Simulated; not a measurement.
## Geometry relaxation, with input and output: CH6GeO

The run: geometry relaxation of CH6GeO. Method and program: RHF/def2-mTZVP.

The input holds or restrains some coordinates. It belongs to a series of runs on one base structure; here: pulled along the bonds that form and break, towards end A. Figures and captions count atoms from 1; the log counts them from 0 in places.

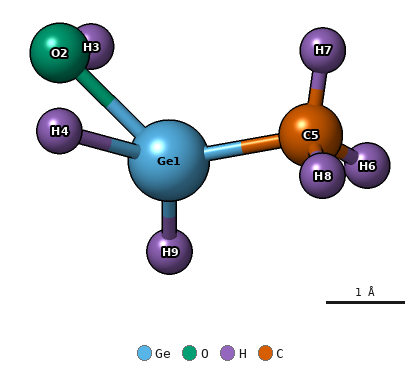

*The starting structure (ball-and-stick view, seen at a tilt; atoms are numbered from 1 in the order of the input). Sticks mark near contacts.*

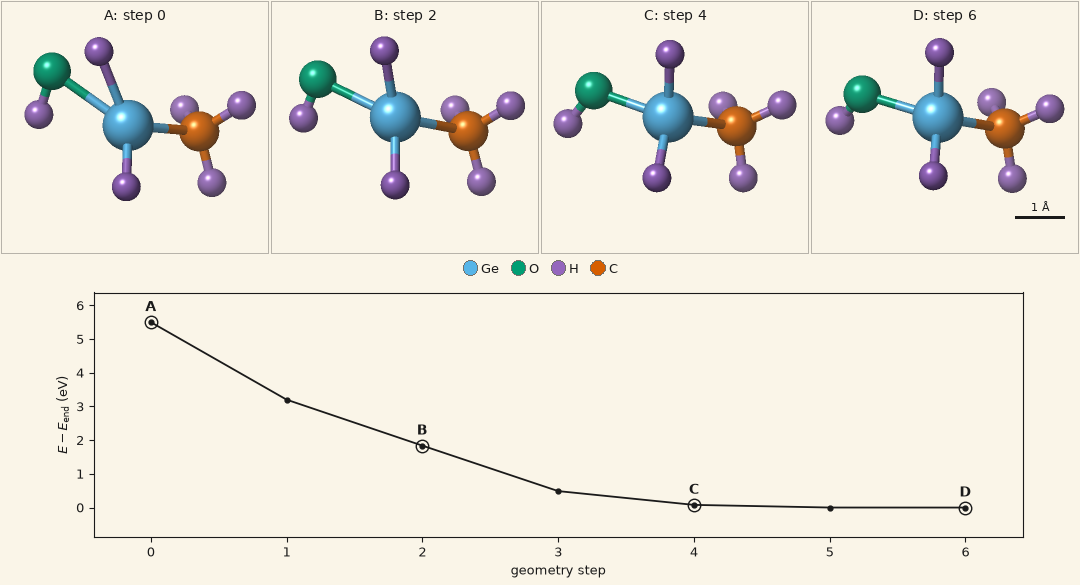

*Frames of the restrained relaxation (ball-and-stick view, seen at a tilt) above the curves, on which the letters mark them (the first geometry is step 0 here and step 1 in the log).*

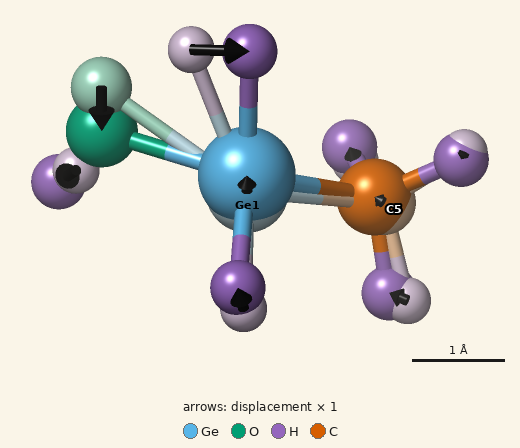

*Start (faint) and end (solid) with the displacements as black arrows, at true length (ball-and-stick view, seen at a tilt). The two geometries are laid on each other by the best rigid fit.*

H4 moves most after the best rigid fit: 0.69 Å. Largest moves by element: H 0.69 Å, O 0.52 Å, Ge 0.21 Å, C 0.12 Å. Distances before and after: Ge1–H4 1.750 → 1.526 Å, Ge1–O2 1.970 → 1.760 Å, O2–H3 1.010 → 0.945 Å, C5–H6 1.110 → 1.084 Å. Among the angles that change: Ge1–O2–H3 76.4° → 120.9°, O2–Ge1–H4 43.1° → 86.7°, O2–Ge1–H9 122.8° → 111.9°. After 6 geometry steps the energy has fallen by 5.503 eV. Largest force component: 6.2 eV/Å at the start, 1.1 eV/Å at the end. (Atoms are counted from 1 in the order of the input.)

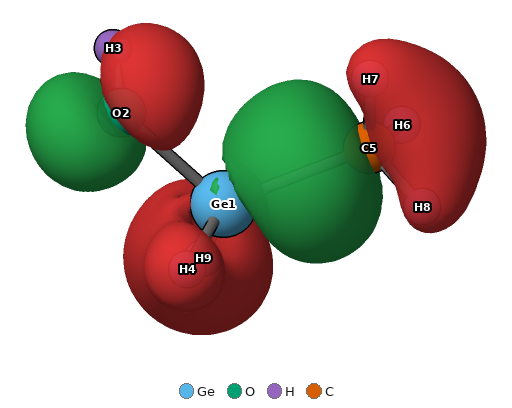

*One frontier orbital at ±0.1 Å⁻³ᐟ² (green and red are the two phases), seen face on.*

The HOMO, at −11.69 eV. It lies mainly on C5 (30 %), Ge1 (25 %), O2 (20 %) and H9 (10 %).

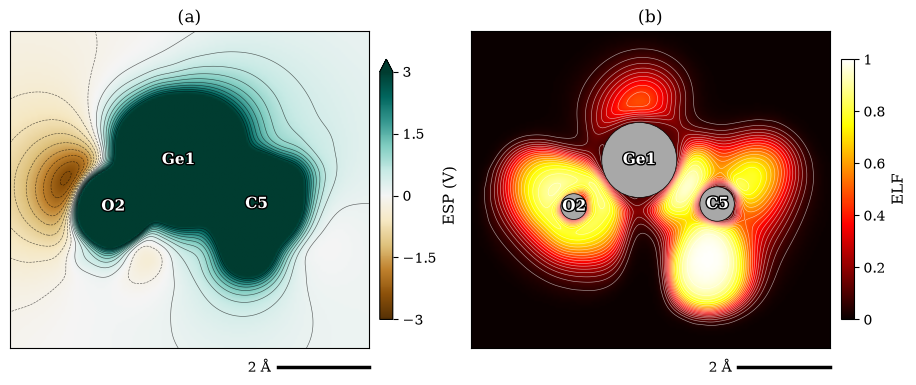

*(a) electrostatic potential; (b) ELF on the plane of atoms O2, Ge1 and C5. Grey discs, where drawn, cover atomic cores.*

Atoms in the plane: Ge, O and C. Ge–O (1.76 Å): the ELF peaks at about 0.85 in the valence shell of O, 0.6 Å from its nucleus, and is about 0.35 at the midpoint.

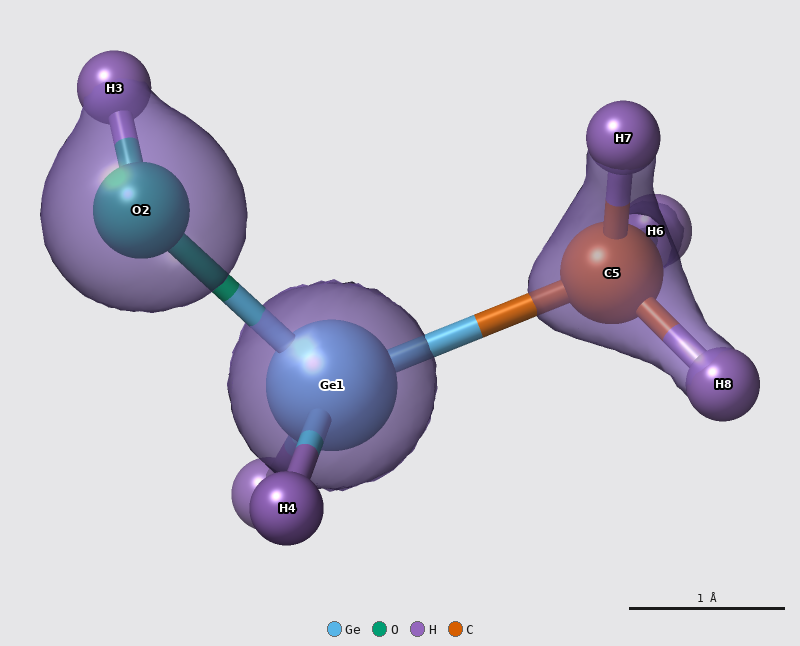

*Isosurface of the electron density at 1.5 e/Å³ (purple), seen face on.*

At this value the surface falls into five separate pieces. It is pinched off along the Ge–O (1.76 Å) and C–Ge (1.96 Å) contacts. On the grid the lowest density along these lines, outside the cores, is 0.97 e/Å³ (Ge–O, 1.76 Å), 0.87 e/Å³ (C–Ge, 1.96 Å), 2.5 e/Å³ (O–H, 0.94 Å) and 1.9 e/Å³ (C–H, 1.08 Å).

These pictures come from the run below.

## Input
```yaml
crystal:
  periodic: [false, false, false]
  atoms:
    - { symbol: Ge, position_ang: [0.0, 0.0, 0.0] }
    - { symbol: O, position_ang: [1.1168, 0.0, 1.6228] }
    - { symbol: H, position_ang: [0.2072, -0.2814, 1.96] }
    - { symbol: H, position_ang: [1.7092, 0.0, 0.376] }
    - { symbol: C, position_ang: [-0.9232, 1.5994, -0.6527] }
    - { symbol: H, position_ang: [-1.9758, 1.3458, -0.8971] }
    - { symbol: H, position_ang: [-0.9048, 2.384, 0.1322] }
    - { symbol: H, position_ang: [-0.4128, 1.976, -1.5636] }
    - { symbol: H, position_ang: [-0.73, -1.2648, -0.5162] }
basis:
  gaussian: { orbitals: def2-mTZVP }
hamiltonian:
  xc: hf
relax:
  f_tol: 0.15
  max_steps: 25
  restrain:
    - { distance: [1, 3], at: 2.21, k: 30.0 }
    - { distance: [0, 1], at: 1.77, k: 30.0 }
    - { distance: [0, 3], at: 1.55, k: 30.0 }
output:
  orbitals: {}
```

Launch command:
```bash
dft run input.yaml --threads 1 --pin off --max-ram 2048MiB --backend cpu --events-out ev --progress --plain --runs-dir out
```

## Output
```
The last accepted step is kept in [file] (removed where the run ends without a failure and the disk answers)
Engine: dft, x86_64-unknown-linux-gnu
Functional definition: HF
  exchange = exact_x
  correlation = 0
999 factors; integrals over basis functions are off by at most 7.1e-4 eV
mean field evaluation 1: about -59627.3562 eV, gradient 4.5e1 eV
mean field evaluation 2: about -59627.4426 eV, gradient 4.5e1 eV
mean field evaluation 4: about -59631.7611 eV, gradient 4.8e0 eV
mean field evaluation 8: about -59631.8826 eV, gradient 7.3e-1 eV
mean field -59631.89848533 eV, -2191.4318493835 hartree, gradient 2.5e-5 eV, S^2 0.000000; 0 other end points of the search recorded, 0 dependent functions left out
the calculation of the forces begins
reference -59631.89848533 eV, -2191.4318493835 hartree; 26, 26 occupied and 71, 71 virtual orbitals, 999 factors
relax step   1: F+E_penalty+E_count = -59631.89848533 eV  Δ(F+E_penalty+E_count) = +0.000e0 eV  max|allowed force component| = 6.249e0 eV/Å  E_restraint = 11.52419035 eV  max|allowed force component, restraints' pulls added| = 2.808e1 eV/Å  Δτ_max = 0.0000 Å  (42 SCF iters, accepted)
  distance O 1 - H 3 = 1.3804 Å
  distance Ge 0 - O 1 = 1.9700 Å
  distance Ge 0 - H 3 = 1.7501 Å
these checks for a lower state are left out or cut short: starts, cluster_reference, orbital_swaps, neighbouring_geometries, increment
999 factors; integrals over basis functions are off by at most 6.3e-4 eV
mean field evaluation 16: about -59633.3651 eV, gradient 1.4e1 eV
mean field -59634.19842364 eV, -2191.5163705574 hartree, gradient 1.1e-5 eV, S^2 0.000000; 0 other end points of the search recorded, 0 dependent functions left out
the calculation of the forces begins
reference -59634.19842364 eV, -2191.5163705574 hartree; 26, 26 occupied and 71, 71 virtual orbitals, 999 factors
relax step   2: F+E_penalty+E_count = -59634.19842364 eV  Δ(F+E_penalty+E_count) = -2.300e0 eV  max|allowed force component| = 3.939e0 eV/Å  E_restraint = 4.22598381 eV  max|allowed force component, restraints' pulls added| = 1.761e1 eV/Å  Δτ_max = 0.1996 Å  (39 SCF iters, accepted)
  distance O 1 - H 3 = 1.7162 Å
  distance Ge 0 - O 1 = 1.9458 Å
  distance Ge 0 - H 3 = 1.6336 Å
these checks for a lower state are left out or cut short: starts, cluster_reference, orbital_swaps, neighbouring_geometries, increment
999 factors; integrals over basis functions are off by at most 6.3e-4 eV
mean field evaluation 32: about -59635.5627 eV, gradient 2.5e-5 eV
mean field -59635.56270221 eV, -2191.5665068698 hartree, gradient 2.5e-5 eV, S^2 0.000000; 0 other end points of the search recorded, 0 dependent functions left out
the calculation of the forces begins
reference -59635.56270221 eV, -2191.5665068698 hartree; 26, 26 occupied and 71, 71 virtual orbitals, 999 factors
relax step   3: F+E_penalty+E_count = -59635.56270221 eV  Δ(F+E_penalty+E_count) = -1.364e0 eV  max|allowed force component| = 3.746e0 eV/Å  E_restraint = 0.89101647 eV  max|allowed force component, restraints' pulls added| = 8.309e0 eV/Å  Δτ_max = 0.1950 Å  (38 SCF iters, accepted)
  distance O 1 - H 3 = 1.9965 Å
  distance Ge 0 - O 1 = 1.8804 Å
  distance Ge 0 - H 3 = 1.5902 Å
these checks for a lower state are left out or cut short: starts, cluster_reference, orbital_swaps, neighbouring_geometries, increment
999 factors; integrals over basis functions are off by at most 6.2e-4 eV
mean field -59636.91260994 eV, -2191.6161150640 hartree, gradient 2.0e-5 eV, S^2 0.000000; 0 other end points of the search recorded, 0 dependent functions left out
the calculation of the forces begins
reference -59636.91260994 eV, -2191.6161150640 hartree; 26, 26 occupied and 71, 71 virtual orbitals, 999 factors
relax step   4: F+E_penalty+E_count = -59636.91260994 eV  Δ(F+E_penalty+E_count) = -1.350e0 eV  max|allowed force component| = 2.378e0 eV/Å  E_restraint = 0.01311855 eV  max|allowed force component, restraints' pulls added| = 2.740e0 eV/Å  Δτ_max = 0.1948 Å  (35 SCF iters, accepted)
  distance O 1 - H 3 = 2.2001 Å
  distance Ge 0 - O 1 = 1.7953 Å
  distance Ge 0 - H 3 = 1.5617 Å
these checks for a lower state are left out or cut short: starts, cluster_reference, orbital_swaps, neighbouring_geometries, increment
999 factors; integrals over basis functions are off by at most 6.6e-4 eV
mean field -59637.32189182 eV, -2191.6311558958 hartree, gradient 1.8e-5 eV, S^2 0.000000; 0 other end points of the search recorded, 0 dependent functions left out
the calculation of the forces begins
reference -59637.32189182 eV, -2191.6311558958 hartree; 26, 26 occupied and 71, 71 virtual orbitals, 999 factors
relax step   5: F+E_penalty+E_count = -59637.32189182 eV  Δ(F+E_penalty+E_count) = -4.093e-1 eV  max|allowed force component| = 2.050e0 eV/Å  E_restraint = 0.06167161 eV  max|allowed force component, restraints' pulls added| = 1.147e0 eV/Å  Δτ_max = 0.1941 Å  (35 SCF iters, accepted)
  distance O 1 - H 3 = 2.2712 Å
  distance Ge 0 - O 1 = 1.7625 Å
  distance Ge 0 - H 3 = 1.5325 Å
these checks for a lower state are left out or cut short: starts, cluster_reference, orbital_swaps, neighbouring_geometries, increment
999 factors; integrals over basis functions are off by at most 6.7e-4 eV
mean field -59637.40048612 eV, -2191.6340441830 hartree, gradient 1.8e-5 eV, S^2 0.000000; 0 other end points of the search recorded, 0 dependent functions left out
the calculation of the forces begins
reference -59637.40048612 eV, -2191.6340441830 hartree; 26, 26 occupied and 71, 71 virtual orbitals, 999 factors
relax step   6: F+E_penalty+E_count = -59637.40048612 eV  Δ(F+E_penalty+E_count) = -7.859e-2 eV  max|allowed force component| = 1.494e0 eV/Å  E_restraint = 0.06831455 eV  max|allowed force component, restraints' pulls added| = 6.432e-1 eV/Å  Δτ_max = 0.0711 Å  (35 SCF iters, accepted)
  distance O 1 - H 3 = 2.2724 Å
  distance Ge 0 - O 1 = 1.7603 Å
  distance Ge 0 - H 3 = 1.5261 Å
these checks for a lower state are left out or cut short: starts, cluster_reference, orbital_swaps, neighbouring_geometries, increment
999 factors; integrals over basis functions are off by at most 6.5e-4 eV
mean field evaluation 64: about -59637.4013 eV, gradient 1.2e-3 eV
mean field -59637.40135947 eV, -2191.6340762780 hartree, gradient 1.8e-5 eV, S^2 0.000000; 0 other end points of the search recorded, 0 dependent functions left out
the calculation of the forces begins
reference -59637.40135947 eV, -2191.6340762780 hartree; 26, 26 occupied and 71, 71 virtual orbitals, 999 factors
relax step   7: F+E_penalty+E_count = -59637.40135947 eV  Δ(F+E_penalty+E_count) = -8.733e-4 eV  max|allowed force component| = 1.137e0 eV/Å  E_restraint = 0.05256248 eV  max|allowed force component, restraints' pulls added| = 1.327e-1 eV/Å  Δτ_max = 0.1208 Å  (34 SCF iters, accepted)
  distance O 1 - H 3 = 2.2633 Å
  distance Ge 0 - O 1 = 1.7604 Å
  distance Ge 0 - H 3 = 1.5260 Å
999 factors; integrals over basis functions are off by at most 6.5e-4 eV
mean field -59637.40135947 eV, -2191.6340762780 hartree, gradient 1.8e-5 eV, S^2 0.000000; 1 other end points of the search recorded, 0 dependent functions left out
the calculation of the forces begins
reference -59637.40135947 eV, -2191.6340762780 hartree; 26, 26 occupied and 71, 71 virtual orbitals, 999 factors
Total energy: -59637.40135947 eV, -2191.6340762780 hartree
Atom 0 at     0.203444    -0.009751    -0.039649 Å, force     0.860488     0.003989     0.032357 eV/Å
Atom 1 at     0.607608    -0.077506     1.672413 Å, force    -0.845322    -0.006140     1.007834 eV/Å
Atom 2 at    -0.070635    -0.101625     2.329894 Å, force    -0.005851    -0.044073    -0.047283 eV/Å
Atom 3 at     1.702782     0.104055    -0.299890 Å, force     0.054294    -0.004650    -1.136938 eV/Å
Atom 4 at    -0.837740     1.555032    -0.585927 Å, force    -0.050581    -0.040861     0.011375 eV/Å
Atom 5 at    -1.892966     1.332137    -0.691820 Å, force     0.050910     0.036764     0.041288 eV/Å
Atom 6 at    -0.713900     2.342843     0.142223 Å, force    -0.046808     0.077136     0.091254 eV/Å
Atom 7 at    -0.476034     1.936314    -1.533519 Å, force    -0.015611    -0.078537    -0.032592 eV/Å
Atom 8 at    -0.435959    -1.322498    -0.532325 Å, force    -0.001519     0.056373     0.032705 eV/Å
Dipole moment:    -0.453957     0.120631    -0.152895 e Å
```

## Trajectory as extended XYZ (Å, eV, eV/Å), 7 frames, from step=1 to step=7
```
9
Properties=species:S:1:pos:R:3:forces:R:3 step=1 energy=-59631.89848
Ge    0.0000    0.0000    0.0000    5.1367   0.4727  -3.1747
O     1.1168    0.0000    1.6228   -6.2489  -0.4940   3.6772
H     0.2072   -0.2814    1.9600    2.9484   0.1516   1.7259
H     1.7092    0.0000    0.3760   -1.1197  -0.3083  -4.3074
C    -0.9232    1.5994   -0.6527   -0.9194   0.6920   0.7066
H    -1.9758    1.3458   -0.8971    0.8569   0.4295   0.1925
H    -0.9048    2.3840    0.1322   -0.1352  -0.4352  -0.8731
H    -0.4128    1.9760   -1.5636   -0.3401  -0.4589   0.9265
H    -0.7300   -1.2648   -0.5162   -0.1786  -0.0494   1.1264
9
Properties=species:S:1:pos:R:3:forces:R:3 step=2 energy=-59634.19842
Ge    0.1104    0.0078    0.0005    3.7583   0.5106  -0.5636
O     1.0020    0.0140    1.7300   -3.2065   0.3302  -0.4905
H     0.1790   -0.3007    2.0102   -0.9106  -0.8724   3.3439
H     1.7343   -0.0038    0.1780   -0.7680  -0.0861  -3.9391
C    -0.9230    1.5960   -0.6416    0.1804   0.1046   0.3124
H    -1.9672    1.3494   -0.8942    0.7311   0.0744   0.2437
H    -0.9072    2.3825    0.1246   -0.0569  -0.2862  -0.5358
H    -0.4171    1.9704   -1.5511   -0.3690  -0.2222   0.6986
H    -0.7247   -1.2565   -0.4949    0.6413   0.4472   0.9305
9
Properties=species:S:1:pos:R:3:forces:R:3 step=3 energy=-59635.56270
Ge    0.1818    0.0170    0.0436    2.2365   0.4490  -0.4834
O     0.8987    0.0293    1.7820   -0.6444   1.0403  -2.4567
H     0.1326   -0.3233    2.0797   -2.7595  -1.6094   3.7461
H     1.7708   -0.0067   -0.0135   -0.7988   0.0097  -2.5922
C    -0.9120    1.5909   -0.6360    0.5501  -0.1693   0.3711
H    -1.9533    1.3463   -0.8887    0.6716  -0.1348   0.2767
H    -0.9067    2.3787    0.1183   -0.0328  -0.0968  -0.3333
H    -0.4221    1.9699   -1.5437   -0.2257  -0.1404   0.4915
H    -0.7033   -1.2431   -0.4803    1.0029   0.6517   0.9803
9
Properties=species:S:1:pos:R:3:forces:R:3 step=4 energy=-59636.91261
Ge    0.2364    0.0362    0.0332    0.7466   0.2724  -0.4209
O     0.7713    0.0548    1.7468   -2.3779  -0.6143   0.0813
H     0.0532   -0.3705    2.2045    0.5491   0.2968   0.8952
H     1.7788   -0.0063   -0.2081   -0.6204   0.1003  -1.5640
C    -0.8807    1.5880   -0.6177    0.4770  -0.2959   0.1090
H    -1.9120    1.3209   -0.8636    0.4556  -0.1902   0.2318
H    -0.9029    2.3873    0.1129    0.0682   0.0040  -0.0466
H    -0.4226    1.9691   -1.5286   -0.0690   0.0406   0.1659
H    -0.6349   -1.2203   -0.4181    0.7708   0.3863   0.5483
9
Properties=species:S:1:pos:R:3:forces:R:3 step=5 energy=-59637.32189
Ge    0.1944    0.0176   -0.0279    1.3122  -0.0606  -0.0594
O     0.6497    0.0085    1.6748   -2.0501  -0.4466   1.8188
H    -0.0539   -0.2574    2.2874    1.1130   0.4582  -0.6576
H     1.6941    0.0488   -0.3417   -0.0662  -0.0354  -1.1557
C    -0.8113    1.6068   -0.6059   -0.4845  -0.5305  -0.1069
H    -1.8327    1.2598   -0.7639    0.0788   0.4358  -0.0763
H    -0.8209    2.3792    0.1516    0.0836  -0.0786   0.0409
H    -0.4432    2.0379   -1.5360   -0.0133  -0.2280   0.2261
H    -0.4896   -1.3421   -0.3770    0.0265   0.4857  -0.0299
9
Properties=species:S:1:pos:R:3:forces:R:3 step=6 energy=-59637.40049
Ge    0.2248    0.0144   -0.0454    0.6311  -0.2020   0.1330
O     0.6374    0.0024    1.6658   -1.4436  -0.1827   1.4941
H    -0.0685   -0.1878    2.2858    0.6432   0.2030  -0.4006
H     1.7239    0.0436   -0.3295    0.0002   0.0607  -1.1757
C    -0.8362    1.5683   -0.5957   -0.1401  -0.0655  -0.0500
H    -1.8819    1.3079   -0.7605    0.2773   0.0523   0.0486
H    -0.7881    2.3269    0.1758    0.0110   0.0172  -0.0422
H    -0.4425    1.9924   -1.5134   -0.0640  -0.0089   0.0562
H    -0.4823   -1.3090   -0.4216    0.0849   0.1260  -0.0635
9
Properties=species:S:1:pos:R:3:forces:R:3 step=7 energy=-59637.40136
Ge    0.2034   -0.0098   -0.0396    0.8605   0.0040   0.0324
O     0.6076   -0.0775    1.6724   -0.8453  -0.0061   1.0078
H    -0.0706   -0.1016    2.3299   -0.0059  -0.0441  -0.0473
H     1.7028    0.1041   -0.2999    0.0543  -0.0046  -1.1369
C    -0.8377    1.5550   -0.5859   -0.0506  -0.0409   0.0114
H    -1.8930    1.3321   -0.6918    0.0509   0.0368   0.0413
H    -0.7139    2.3428    0.1422   -0.0468   0.0771   0.0913
H    -0.4760    1.9363   -1.5335   -0.0156  -0.0785  -0.0326
H    -0.4360   -1.3225   -0.5323   -0.0015   0.0564   0.0327
```

## Summary

- outcome: converged under the restraints of the input
- total energy: −59637.4014 eV
- mean-field energy: −59637.4014 eV
- largest force (length of the vector) at the end, held atoms and coordinates included: 1.315 eV/Å
- hardware: 1 thread of AMD EPYC (Zen 5), 64 GiB of memory available, shared host
- wall time: 8.7 s
- peak memory: 0.2 GiB
